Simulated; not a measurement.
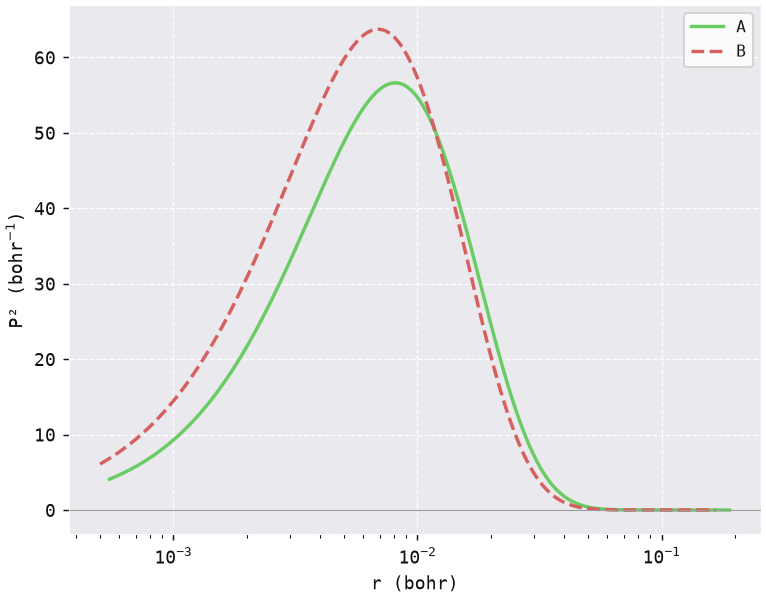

Two nuclei with the same 2 electrons, 1s2, were computed: Fm⁹⁸⁺; U⁹⁰⁺. Level of theory: scalar-relativistic Kohn-Sham, PBE, spin-unpolarised, spherical densities, finite nucleus. Computed with the in-house radial solver.

The plot shows P² of the 1s orbital in both runs (large components where relativistic).

Which curve belongs to which run?

A is U⁹⁰⁺ (⟨r⟩ = 0.0136 bohr, eigenvalue −129.5 keV); B is Fm⁹⁸⁺ (⟨r⟩ = 0.0119 bohr, eigenvalue −158.2 keV). The larger nuclear charge pulls the orbital in.

Two timed runs behind this took 0.04 s of wall time each, on one thread (processor not recorded).
